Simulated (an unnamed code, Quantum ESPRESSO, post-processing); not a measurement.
# Conductance against width: vacuum gaps between two Cu(111) faces, part 6 of 6

Aim: how the conductance falls as the barrier grows, for vacuum gaps between two Cu(111) faces.

Quantum ESPRESSO 7.5; plane-wave DFT, PBE, PseudoDojo norm-conserving pseudopotentials; cross-check by the unnamed code with PAW datasets.

So far. Step 18 (Transmission with pwcond.x, 8 Å): T goes from 5.6e-4 to 6.6e-5, a factor of 8.6. Step 19 (The same in the unnamed code, 8 Å): the unnamed code finds T = 6.4e-5 against pwcond's 6.6e-5.

In doubt: a PseudoDojo file used here is known to give poor structures and forces (steps 2, 20, 21), which bears on pressures, cells, forces and phonons.

### 20. Self-consistent run, 9 Å

Level of this step: plane-wave DFT, PBE, PseudoDojo norm-conserving pseudopotentials (Quantum ESPRESSO 7.5).

j6.scf.in

```
&control
  prefix = 'j6.scf'
  outdir = './out'
  pseudo_dir = './pseudo'
  calculation = 'scf'
  tprnfor = .true.
/
&system
  ibrav = 0
  nat = 12
  ntyp = 1
  ecutwfc = 84
  ecutrho = 336
  occupations = 'smearing'
  smearing = 'mv'
  degauss = 0.01
/
&electrons
  conv_thr = 1e-07
  mixing_beta = 0.25
  electron_maxstep = 120
  mixing_mode = 'local-TF'
/
ATOMIC_SPECIES
  Cu  63.5460  Cu.dojo-sr-pbe-0.4.1-standard.upf
CELL_PARAMETERS angstrom
  2.57386868351903 0.00000000000000 0.00000000000000
  1.28693434175952 2.22903566593269 0.00000000000000
  0.00000000000000 0.00000000000000 32.11710477835261
ATOMIC_POSITIONS crystal
  Cu  0.000000000000 0.000000000000 0.000000000000
  Cu  0.333333333000 0.333333333000 0.065434135311
  Cu  0.666666667000 0.666666667000 0.130868270621
  Cu  0.000000000000 0.000000000000 0.196302405932
  Cu  0.333333333000 0.333333333000 0.261736541242
  Cu  0.666666667000 0.666666667000 0.327170676553
  Cu  0.000000000000 0.000000000000 0.607395188137
  Cu  0.333333333000 0.333333333000 0.672829323447
  Cu  0.666666667000 0.666666667000 0.738263458758
  Cu  0.000000000000 0.000000000000 0.803697594068
  Cu  0.333333333000 0.333333333000 0.869131729379
  Cu  0.666666667000 0.666666667000 0.934565864689
K_POINTS automatic
  11 11 1 0 0 0
```

Launch:

```bash
$ OMP_NUM_THREADS=1 mpirun -n 8 pw.x -nk 8 -in j6.scf.in > j6.scf.out
```

Numbers of over 12 decimals in the logs are rounded to 6 here.

What it wrote:

```text
[banner, memory and clock lines left out]
Program PWSCF v.7.5 starts
[...]
Message from routine setup:
[...]
number of electrons       =       228.00
     number of Kohn-Sham states=          137
     kinetic-energy cutoff     =      84.0000  Ry
     charge density cutoff     =     336.0000  Ry
[...]
number of k points=    16  Marzari-Vanderbilt smearing, width (Ry)=  0.0100
[...]
Dense  grid:   129229 G-vectors     FFT dimensions: (  30,  30, 360)
[...]
Starting wfcs are  120 randomized atomic wfcs +   17 random wfcs
[...]
negative rho (up, down):  5.494E-07 0.000E+00
[...]
estimated scf accuracy    <       2.99435410 Ry
[...]
estimated scf accuracy    <       1.10853357 Ry
[...]
estimated scf accuracy    <       0.06707901 Ry
[...]
estimated scf accuracy    <       0.02554377 Ry
[...]
estimated scf accuracy    <       0.00155754 Ry
[...]
estimated scf accuracy    <       0.00120559 Ry
[...]
estimated scf accuracy    <       0.00025445 Ry
[...]
estimated scf accuracy    <       0.00008584 Ry
[...]
estimated scf accuracy    <       0.00004903 Ry
[...]
estimated scf accuracy    <       0.00001024 Ry
[...]
estimated scf accuracy    <       0.00000152 Ry
[...]
estimated scf accuracy    <       0.00000043 Ry
[...]
estimated scf accuracy    <       0.00000013 Ry
[...]
the Fermi energy is    12.3269 ev
!    total energy              =   -4550.52235004 Ry
     estimated scf accuracy    <          9.6E-09 Ry
     smearing contrib. (-TS)   =       0.00055981 Ry
     internal energy E=F+TS    =   -4550.52290985 Ry
[...]
one-electron contribution =  -17655.41308237 Ry
     hartree contribution      =    8922.09447055 Ry
     xc contribution           =    -559.62249122 Ry
     ewald contribution        =    4742.41819319 Ry
     convergence has been achieved in  14 iterations
[...]
Total force =     0.008079     Total SCF correction =     0.000770
[...]
```

Numbers from this step:

- free energy: -61913.0106 eV
- Fermi energy: 12.33 eV

### 21. The open system, 9 Å

j6.cond.in

```
&inputcond
  outdir = './out'
  prefixt = 'j6.scf'
  tran_file = 'j6.cond.dat'
  bdl = 2.4494897430
  bds = 12.4781442758
  ikind = 1
  ewind = 4.0
  epsproj = 1e-05
  nz1 = 7
  energy0 = 0.4
  denergy = -0.4
/
30
  0.00000000 0.00000000 0.00390625
  0.00000000 0.06250000 0.02343750
  0.00000000 0.12500000 0.02343750
  0.00000000 0.18750000 0.02343750
  0.00000000 0.25000000 0.02343750
  0.00000000 0.31250000 0.02343750
  0.00000000 0.37500000 0.02343750
  0.00000000 0.43750000 0.02343750
  0.00000000 0.50000000 0.01171875
  0.06250000 0.12500000 0.02343750
  0.06250000 0.18750000 0.04687500
  0.06250000 0.25000000 0.04687500
  0.06250000 0.31250000 0.04687500
  0.06250000 0.37500000 0.04687500
  0.06250000 0.43750000 0.04687500
  0.06250000 0.50000000 0.04687500
  0.12500000 0.25000000 0.02343750
  0.12500000 0.31250000 0.04687500
  0.12500000 0.37500000 0.04687500
  0.12500000 0.43750000 0.04687500
  0.12500000 0.50000000 0.04687500
  0.12500000 0.56250000 0.02343750
  0.18750000 0.37500000 0.02343750
  0.18750000 0.43750000 0.04687500
  0.18750000 0.50000000 0.04687500
  0.18750000 0.56250000 0.04687500
  0.25000000 0.50000000 0.02343750
  0.25000000 0.56250000 0.04687500
  0.25000000 0.62500000 0.02343750
  0.31250000 0.62500000 0.02343750
3
```

Launch:

```bash
$ OMP_NUM_THREADS=1 mpirun -n 8 pwcond.x -in j6.cond.in > j6.cond.out
```

What it wrote:

```text
[banner, memory and clock lines left out]
Program PWCOND v.7.5 starts
[citation notice left out]

[...]
./out/j6.scf.save/

     IMPORTANT: XC functional enforced from input :
     Exchange-correlation= PBE
                           (   1   4   3   4   0   0   0)
     Any further DFT definition will be discarded
     Please, verify this is what you really want

     Reading collected, re-writing distributed wavefunctions

===== INPUT FILE containing all the regions =====

     GEOMETRY:

     lattice parameter (alat)  =       4.8639  a.u.
[...]
Nchannels of the left tip =            0
 Right moving states:
   k1(2pi/a)   k2(2pi/a)   E-Ef (eV)
 Left moving states:
   k1(2pi/a)   k2(2pi/a)   E-Ef (eV)

 to transmit
          E-Ef(ev), T =    0.0000000   0.0000000
---  E-Ef =   -0.4000000  k =    0.3125000   0.6250000
---  ie =          3  ik =         30
 Nchannels of the left tip =            0
 Right moving states:
   k1(2pi/a)   k2(2pi/a)   E-Ef (eV)
 Left moving states:
   k1(2pi/a)   k2(2pi/a)   E-Ef (eV)

 to transmit
          E-Ef(ev), T =   -0.4000000   0.0000000
   T_tot     0.40000      0.21131E-04
   T_tot     0.00000      0.14002E-04
   T_tot    -0.40000      0.56793E-05

[...]
```

Read from the output:

```
lead channels at the Fermi level, one spin : 0.8086
transmission at the Fermi level, one spin  : 7.00e-6
conductance                                : 7.00e-6 G₀
```

Per spin; mean over the k mesh across the current. The transmission, zone mean by energy, zero at the Fermi level:

```
energy (eV)  transmission, zone mean
     -0.400                   2.8e-6
      0.000                   7.0e-6
      0.400                   1.1e-5
```

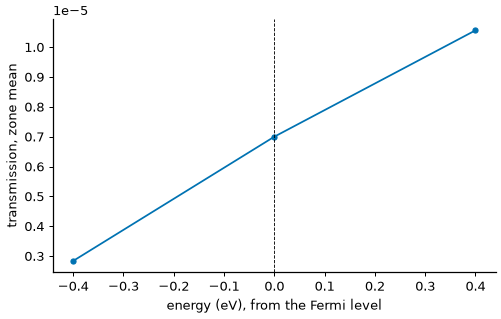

Transmission, zone mean against energy.

T goes from 6.6e-5 to 7.0e-6, a factor of 9.4.

### 22. The same in the unnamed code, 9 Å

Level of this step: plane-wave DFT, PBE, unnamed-code PAW (unnamed code).

input.yaml

```yaml
crystal:
  lattice:
    - [2.5738686835, 0.0, 0.0]
    - [1.2869343418, 2.2290356659, 0.0]
    - [0.0, 0.0, 32.1171047784]
  atoms:
    - { symbol: Cu, position: [0.0, 0.0, 0.0] }
    - { symbol: Cu, position: [0.333333333, 0.333333333, 0.0654341353] }
    - { symbol: Cu, position: [0.666666667, 0.666666667, 0.1308682706] }
    - { symbol: Cu, position: [0.0, 0.0, 0.1963024059] }
    - { symbol: Cu, position: [0.333333333, 0.333333333, 0.2617365412] }
    - { symbol: Cu, position: [0.666666667, 0.666666667, 0.3271706766] }
    - { symbol: Cu, position: [0.0, 0.0, 0.6073951881] }
    - { symbol: Cu, position: [0.333333333, 0.333333333, 0.6728293234] }
    - { symbol: Cu, position: [0.666666667, 0.666666667, 0.7382634588] }
    - { symbol: Cu, position: [0.0, 0.0, 0.8036975941] }
    - { symbol: Cu, position: [0.333333333, 0.333333333, 0.8691317294] }
    - { symbol: Cu, position: [0.666666667, 0.666666667, 0.9345658647] }
kpoints:
  mp_grid: { grid: [11, 11, 1] }
hamiltonian:
  xc: pbe
scf:
  occupations: { method: fermi_dirac, width: 0.1 }
  convergence: { dr2_threshold: 1.0e-08 }
output:
  transmission: { leads: [[0, 3]], e_range: [-0.4, 0.4], de: 0.4, kmesh: [16, 16] }
  write_potential: true
  write_density: true
  volumetric_format: npy
```

Launch:

```bash
$ dft run input.yaml --threads 8 --pin off --max-ram 16384MiB --backend cpu --events-out ev --progress --plain --runs-dir out
```

What it wrote:

```text
[...]
Crystal: 12 atoms, lattice volume = 184.264 Å³
Basis set: ecut = 420 eV, 3677 PW (Γ)
Bands: 137, of which v1, the nominal top of the filled ones, is band 114 counted from 1 (113 counted from 0)
Symmetry: 12 space group operations
[...]
k-points: 16 of 121
[...]
k-point 15: bands = [... 110 lower, 14.2435, 14.2869, 14.3997, 14.5629, 14.7782, 15.0377, 15.3283, 15.6347, ... 19 higher]
--- Transmission ---
  basis      : 55 plane waves across, 40 finite elements along
  points     : 30, standing for a mesh of 16 x 16
[...]
channels       : 7.851562e-1 a spin
[...]
slowest decay  : 0.0008 /Å at (0.5000, 0.2500)
  junction   : crystal 0 to crystal 0, -0.35 to 25.46 Å
    transmission   : 7.010894e-6 a spin
[...]
[key lines of the parts left out:]
SCF converged after 11 iterations
Free energy (F): -79501.222590 eV
Fermi energy:    11.860871 eV
```

Run time: 7.9 s. Hardware: 8 threads; peak memory 1.4 GiB; 55 s of CPU time.

This step gave:

* free energy: -79501.2226 eV
* energy at zero smearing: -79501.1691 eV
* smearing term TS: 0.1070 eV
* Fermi energy: 11.86 eV
* transmission at the Fermi level, one spin: 7.01e-6
* lead channels at the Fermi level, one spin: 0.7852

Per spin; mean over the k mesh across the current. Table of transmission, zone mean by energy, zero at the Fermi level:

```csv
energy (eV),"transmission, zone mean"
-0.400,2.9e-6
0.000,7.0e-6
0.400,9.2e-6
```

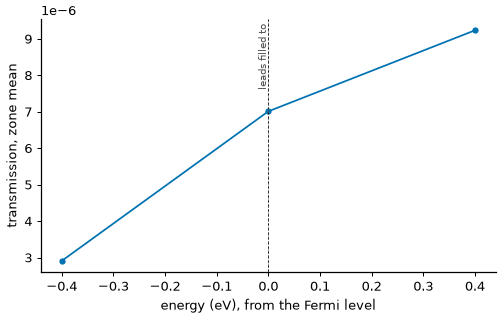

Transmission, zone mean, plotted against energy.

The unnamed code finds T = 7.0e-6 against pwcond's 7.0e-6.

### 23. The series side by side

All levels:

```csv
level,T by pwcond,T by the unnamed code,lead channels
3 Å,0.5334,0.5346,0.8086
4 Å,0.1697,0.1754,0.8086
5 Å,0.03149,0.03264,0.8086
6 Å,0.004429,0.00436,0.8086
7 Å,5.65e-4,5.44e-4,0.8086
8 Å,6.59e-5,6.35e-5,0.8086
9 Å,7.00e-6,7.01e-6,0.8086
```

### 24. Worked from the printed numbers

For the narrowest barrier, the Landauer sum over the mesh, Σ w T = 0.0469 × 0.961 + 0.0469 × 0.859 + 0.0469 × 0.789 + … = 0.5334.

G = 0.533 × 77.48 µS = 41.3 µS a cell. Times the area of 5.737 Å², the resistance-area product is A/G = 1.39 fΩ m², the leads' contact resistance included.

Free electrons at 1 an atom (3 atoms in 36.2 Å³) have k_F = 1.349 1/Å and offer A k_F²/4π = 0.83 channels per spin; the lead has 0.81 on this mesh.

κ = ln(T₁/T₂)/(2Δd) = ln(6.585e-05/7.001e-06)/(2 × 1 Å) = 1.12 1/Å.

### 25. What came out

| Quantity | Value |
| --- | --- |
| conductance a cell at 3 Å | 0.533 G₀ |
| conductance a cell at 4 Å | 0.170 G₀ |
| conductance a cell at 5 Å | 0.0315 G₀ |
| conductance a cell at 6 Å | 0.00443 G₀ |
| conductance a cell at 7 Å | 5.6e-4 G₀ |
| conductance a cell at 8 Å | 6.6e-5 G₀ |
| conductance a cell at 9 Å | 7.0e-6 G₀ |
| fall of ln T per Å over the last interval | 2.24 |

**Reading.** The conductance goes from 0.533 G₀ at 3 Å to 7.0e-6 G₀ at 9 Å (PBE, PseudoDojo norm-conserving). Interval by interval ln T falls by 1.15, 1.68, 1.96, 2.06, 2.15 and 2.24 per Å. The last interval gives κ = 1.12 1/Å in T ∝ exp(−2κd), an apparent barrier of (κ/0.512)² = 4.8 eV. The unnamed code follows the series within a factor of 1.04. Points with over 2.5 times the mean carry up to 84 % of T, so the means lean on few points, and the mesh was not tested. The geometries are as built, not relaxed, and the leads are short. Semilocal functionals lack the image potential in a vacuum gap. A file of the PseudoDojo norm-conserving set has a known flaw or wants a higher cutoff, so those values deserve less trust.

[Logs are printed without paths, hosts, clocks, repeated set-up lines and the standing remarks that a program may print on its own settings, such as how far it seeks lower states.]

[Hosts, paths, dates, database ids (printed as entryN), source tags and the programs' standing remarks are cut or masked in the printed files.]

[Maps of the electrostatic potential energy from the unnamed code leave out the sawtooth potential of an applied field or a dipole correction, so their vacuum need not be flat; planar profiles and work functions include it.]
